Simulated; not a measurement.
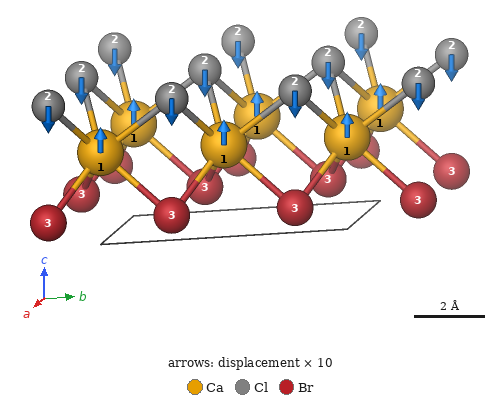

A relaxation of a slab of composition CaBrCl (coarse preliminary run). The starting structure is drawn; blue arrows show the displacements (the part carried along by the change of the cell is left out), 10 times their true length.

A ball-and-stick model of the 1 × 2 repeat of the cell, outlined in the plane, without the vacuum, seen slightly off an axis.

Computed with DFT PBE+D3(BJ), scalar-relativistic, plane waves, PAW.

Input
```yaml
crystal:
  lattice:
    - [3.68953856, 0.0, 0.0]
    - [-1.84476928, 3.1952341212, 0.0]
    - [0.0, 0.0, 32.0]
  atoms:
    - { symbol: Ca, position: [0.0, 0.0, 0.5] }
    - { symbol: Cl, position: [0.3333333333, 0.6666666667, 0.5541221751] }
    - { symbol: Br, position: [0.3333333333, 0.6666666667, 0.4458778249] }
  periodic: [true, true, false]
basis:
  ecutwfc: 420
kpoints:
  mp_grid: { grid: [6, 6, 1] }
hamiltonian:
  xc: pbe
  dispersion: d3bj
scf:
  occupations: { method: gaussian, width: 0.1 }
output:
  forces: true
  stress: true
  eigenvalues: true
relax:
  adjacent_minimum: "off"
  f_tol: 0.05
  max_steps: 80
  cell: { stress_2d_tol: 0.02 }
```

### Describe the change and its energy.

The energy falls by 0.285 eV per cell of the calculation in 4 accepted moves (5 points after the start). Largest force component: 1.3 eV/Å at the start, 0.0092 eV/Å at the end. At 1 point the geometry stayed and the basis and grid were re-selected for the new cell (energy shift of 0.7 meV per cell of the calculation at most each time). The atom that moves furthest relative to the cell and the layer's centre is Cl2 (0.082 Å along the normal (−c)). Largest moves by element: Cl 0.082 Å, Ca 0.077 Å, Br 0.005 Å. In the plane the drawn cell goes a 3.690 → 3.966 Å (+7.5 %), b 7.379 → 7.933 Å (+7.5 %). Near-neighbour distances that change, for instance: Ca1–Br3 2.745 → 2.915 Å, Ca1–Cl2 2.745 → 2.779 Å. Bond angles that change, for instance: Cl2–Ca1–Cl2 84.4° → 91.1°, Ca1–Cl2–Ca1 84.4° → 91.1°, Cl2–Ca1–Br3 78.2° → 72.7°.

Timing: a run of the PBE+D3(BJ) cell relaxation behind this (3 atoms in its input) took 33 s of wall time on one thread (processor not recorded). The program was a development build.
